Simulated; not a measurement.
# [BH2F2]− (SMILES F[BH2-]F) at 6 levels

Wanted: a comparison of 6 runs (B3LYP/STO-3G, BHLYP/STO-3G, wB97M-V/STO-3G, wB97X/STO-3G, MP2/STO-3G, CCSDT(Q)/STO-3G) of [BH2F2]−. 

Program for the calculation: unnamed code.

2 further runs of the same task are left out: 1 that didn't finish, 1 set aside as unsound or not needed.

### Step 1. Starting point

[BH2F2]−: 5 atoms, total charge -1, spin state singlet. As SMILES, `F[BH2-]F`. The H4–B2 distance was set to 1.838 Å, away from the relaxed value. At this shape a bond of the SMILES string is far longer than usual.

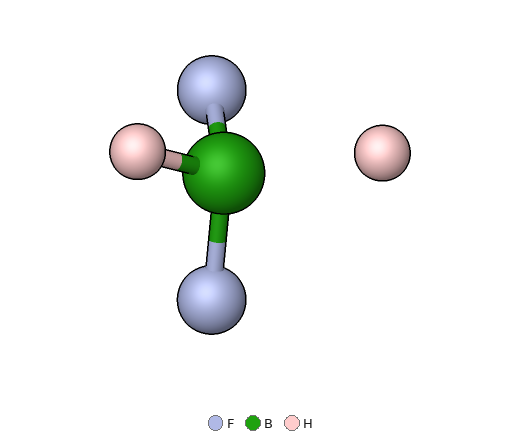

The structure, seen from a chosen angle (fluorine light blue, boron green, hydrogen pink).

### Step 2. The energy at B3LYP/STO-3G (run 1)

Input file in.yaml:

```yaml
crystal:
  periodic: [false, false, false]
  atoms:
    - {symbol: F, position_ang: [-1.074231, 0.911676, 0.914602]}
    - {symbol: B, position_ang: [0.136269, 0.301446, 0.475332]}
    - {symbol: F, position_ang: [0.510319, -0.660154, 1.458092]}
    - {symbol: H, position_ang: [-0.171950, -0.560090, -1.118950]}
    - {symbol: H, position_ang: [1.010549, 1.155826, 0.396612]}
basis:
  gaussian:
    orbitals: STO-3G
total_charge: -1
hamiltonian:
  xc: {name: B3LYP}
accuracy: high
```

Launch:

```bash
dft run in.yaml --threads 1 --pin off --max-ram 2610MiB --events-out events.jsonl --progress --plain --runs-dir runs
```

Output:

```text
Warning: RAYON_NUM_THREADS=1 ignored (pool sized by the plan → 1); use --threads N
Functional definition: B3LYP
  name "B3LYP"
  parameter a0 = 0.2
  parameter ax = 0.72
  parameter ac = 0.81
  exchange = (1 - a0 - ax)*slater_x + ax*b88_x + a0*exact_x
  correlation = (1 - ac)*vwn_rpa_c + ac*lyp_c
297 factors; integrals over basis functions are off by at most 3.8e-8 eV
mean field evaluation 1: about -6049.5791 eV, gradient 2.0e1 eV
mean field evaluation 2: about -6049.1203 eV, gradient 2.3e1 eV
mean field evaluation 4: about -6052.1500 eV, gradient 1.1e0 eV
mean field evaluation 8: about -6052.1135 eV, gradient 1.8e-3 eV
mean field evaluation 16: about -6052.1135 eV, gradient 2.2e-8 eV
mean field -6052.11346911 eV, -222.4110677201 hartree, gradient 2.2e-8 eV, S^2 0.000000; 0 other end points of the search recorded, 0 dependent functions left out
reference -6052.11349103 eV, -222.4110685254 hartree; 13, 13 occupied and 4, 4 virtual orbitals, 297 factors
Total energy: -6052.11349103 eV, -222.4110685254 hartree
```

Run time: 0.99 s. Hardware: 1 thread of Arm Neoverse V1, shared host; peak memory 0.091 GiB.

### Step 3. A single-point energy at BHLYP/STO-3G (run 2)

Input file run.yaml:

```yaml
crystal:
  periodic: [false, false, false]
  atoms:
    - {symbol: F, position_ang: [-1.074231, 0.911676, 0.914602]}
    - {symbol: B, position_ang: [0.136269, 0.301446, 0.475332]}
    - {symbol: F, position_ang: [0.510319, -0.660154, 1.458092]}
    - {symbol: H, position_ang: [-0.171950, -0.560090, -1.118950]}
    - {symbol: H, position_ang: [1.010549, 1.155826, 0.396612]}
basis:
  gaussian:
    orbitals: STO-3G
total_charge: -1
hamiltonian:
  xc: {name: BHLYP}
accuracy: high
```

Launch:

```bash
dft run run.yaml --threads 1 --pin off --max-ram 2610MiB --events-out events.jsonl --progress --plain --runs-dir runs
```

Output:

```text
Warning: RAYON_NUM_THREADS=1 ignored (pool sized by the plan → 1); use --threads N
Functional definition: BHLYP
  name "BHLYP"
  parameter a = 0.5
  exchange = (1 - a)*b88_x + a*exact_x
  correlation = lyp_c
297 factors; integrals over basis functions are off by at most 3.8e-8 eV
mean field evaluation 1: about -6048.5366 eV, gradient 1.7e1 eV
mean field evaluation 2: about -6049.8068 eV, gradient 1.1e1 eV
mean field evaluation 4: about -6050.4052 eV, gradient 2.5e-1 eV
mean field evaluation 8: about -6050.4171 eV, gradient 2.6e-4 eV
mean field evaluation 16: about -6050.4171 eV, gradient 2.5e-8 eV
mean field -6050.41709567 eV, -222.3487271458 hartree, gradient 2.5e-8 eV, S^2 0.000000; 0 other end points of the search recorded, 0 dependent functions left out
reference -6050.41711071 eV, -222.3487276986 hartree; 13, 13 occupied and 4, 4 virtual orbitals, 297 factors
Total energy: -6050.41711071 eV, -222.3487276986 hartree
```

It took 0.82 s on 1 thread of Arm Neoverse V1, shared host; peak memory 0.091 GiB.

Runs 3 to 5 aren't shown in full; the table further down has their settings and results.

### Step 4. A single-point energy at CCSDT(Q)/STO-3G (run 6)

Input file molecule.yaml:

```yaml
crystal:
  periodic: [false, false, false]
  atoms:
    - {symbol: F, position_ang: [-1.074231, 0.911676, 0.914602]}
    - {symbol: B, position_ang: [0.136269, 0.301446, 0.475332]}
    - {symbol: F, position_ang: [0.510319, -0.660154, 1.458092]}
    - {symbol: H, position_ang: [-0.171950, -0.560090, -1.118950]}
    - {symbol: H, position_ang: [1.010549, 1.155826, 0.396612]}
basis:
  gaussian: {orbitals: STO-3G}
total_charge: -1
correlation: {method: ccsdt_q, frozen_orbitals: {B: 1, F: 1, H: 0}}
accuracy: high
scf: {omitted_lower_state_checks: [cluster_reference, increment]}
```

Launch:

```bash
dft run molecule.yaml --threads 1 --pin off --max-ram 2610MiB --events-out events.jsonl --progress --plain --runs-dir runs
```

Output:

```text
Warning: RAYON_NUM_THREADS=1 ignored (pool sized by the plan → 1); use --threads N
Functional definition: HF
  name "HF"
  exchange = exact_x
  correlation = 0
these checks for a lower state are left out or cut short: cluster_reference, increment
297 factors; integrals over basis functions are off by at most 3.8e-8 eV
mean field evaluation 1: about -6023.9150 eV, gradient 2.1e1 eV
mean field evaluation 2: about -6023.9975 eV, gradient 2.1e1 eV
mean field evaluation 4: about -6026.2454 eV, gradient 1.3e0 eV
mean field evaluation 8: about -6026.2515 eV, gradient 4.5e-4 eV
mean field -6026.25145713 eV, -221.4606563096 hartree, gradient 8.9e-9 eV, S^2 0.000000; 0 other end points of the search recorded, 0 dependent functions left out
3 core orbitals not correlated: weight in the atoms' cores, before any rotation towards them, 1.000 or more for the frozen orbitals, at most 0.000 for the correlated occupied ones
reference -6026.25145713 eV, -221.4606563096 hartree; 10, 10 occupied and 4, 4 virtual orbitals, 297 factors
second order -2.16506234 eV of doubles, -0.00000000 eV of singles
cycle   1  -2.56003248 eV  change   -3.9e-1 eV  update   8.0e-2
cycle   2  -2.84960526 eV  change   -2.9e-1 eV  update   3.6e-2
cycle   3  -2.95376710 eV  change   -1.0e-1 eV  update   2.0e-2
cycle   4  -2.96155475 eV  change   -7.8e-3 eV  update   4.5e-3
cycle   5  -2.96144940 eV  change    1.1e-4 eV  update   1.8e-3
cycle   6  -2.96069851 eV  change    7.5e-4 eV  update   5.5e-4
cycle   7  -2.96056174 eV  change    1.4e-4 eV  update   1.7e-4
cycle   8  -2.96052933 eV  change    3.2e-5 eV  update   5.9e-5
cycle   9  -2.96054653 eV  change   -1.7e-5 eV  update   2.1e-5
cycle  10  -2.96055513 eV  change   -8.6e-6 eV  update   6.5e-6
cycle  11  -2.96055340 eV  change    1.7e-6 eV  update   2.8e-6
cycle  12  -2.96055386 eV  change   -4.6e-7 eV  update   1.3e-6
cycle  13  -2.96055313 eV  change    7.3e-7 eV  update   3.8e-7
cycle  14  -2.96055280 eV  change    3.3e-7 eV  update   1.4e-7
cycle  15  -2.96055273 eV  change    7.3e-8 eV  update   5.3e-8
cycle  16  -2.96055274 eV  change   -1.3e-8 eV  update   2.6e-8
cycle  17  -2.96055238 eV  change    3.6e-7 eV  update   6.7e-8
cycle  18  -2.96055228 eV  change    9.5e-8 eV  update   2.4e-8
cycle  19  -2.96055225 eV  change    3.2e-8 eV  update   1.2e-8
cycle  20  -2.96055225 eV  change    3.6e-9 eV  update   4.1e-9
cycle  21  -2.96055225 eV  change  -9.0e-10 eV  update   1.6e-9
perturbative correction 0.00088703 eV, 0.0000325977 hartree
Total energy: -6029.21112235 eV, -221.5694220003 hartree
Checks for a lower state left out: cluster_reference, increment
```

Run time: 0.34 s. Hardware: 1 thread of Arm Neoverse V1, shared host.

### Step 5. All runs side by side

| run | level | frozen core orbitals | energy (Eh) | wall time |
| --- | --- | --- | --- | --- |
| 1 | B3LYP/STO-3G | – | -222.411069 | 0.99 s |
| 2 | BHLYP/STO-3G | – | -222.348728 | 0.82 s |
| 3 | wB97M-V/STO-3G | – | -222.409430 | 17 s |
| 4 | wB97X/STO-3G | – | -222.385487 | 4.2 s |
| 5 | MP2/STO-3G | 3 | -221.540221 | 0.08 s |
| 6 | CCSDT(Q)/STO-3G | 3 | -221.569422 | 0.34 s |

### Step 6. What came out

| quantity | value |
| --- | --- |
| run 6: total energy | -221.56942 Eh |
| run 6: correlation energy (3 core orbitals frozen) | -108.8 mEh |
| run 6: T1 diagnostic | 0.011 |

Totals of different functionals can't be ranked against each other. In runs 1, 2, 3, 4, 5, 6 the basis is minimal, so the values are rough. All runs together took 23 s, the longest 17 s.
